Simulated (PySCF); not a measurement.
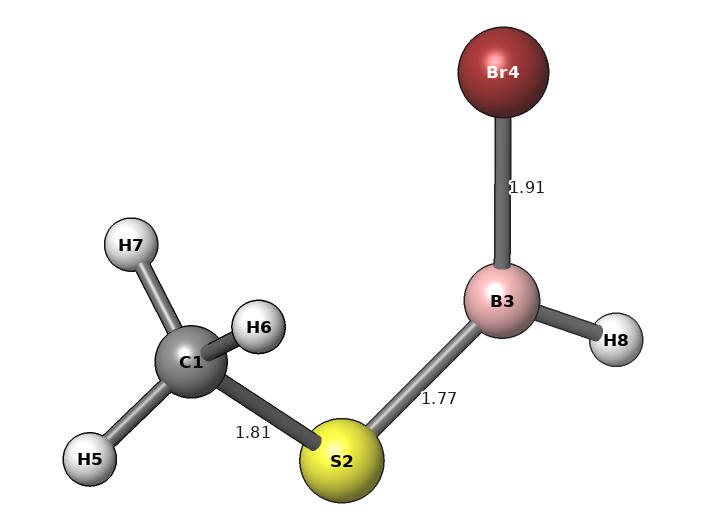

Bond lengths are marked in Å; every bond is drawn as one stick. The computed structure is the end point of a PBE0-D3(BJ)/def2-SVP optimisation. No frequency run is at hand to confirm it as a minimum.

Q: Assign a bond order to each marked bond.

A: C1–S2 single; S2–B3 single; B3–Br4 single.

Q: Write the SMILES.

A: CSBBr

Timing: the PBE0-D3(BJ)/def2-SVP geometry optimisation behind this (8 atoms in its input) took 17 s of wall time on one thread (processor not recorded).
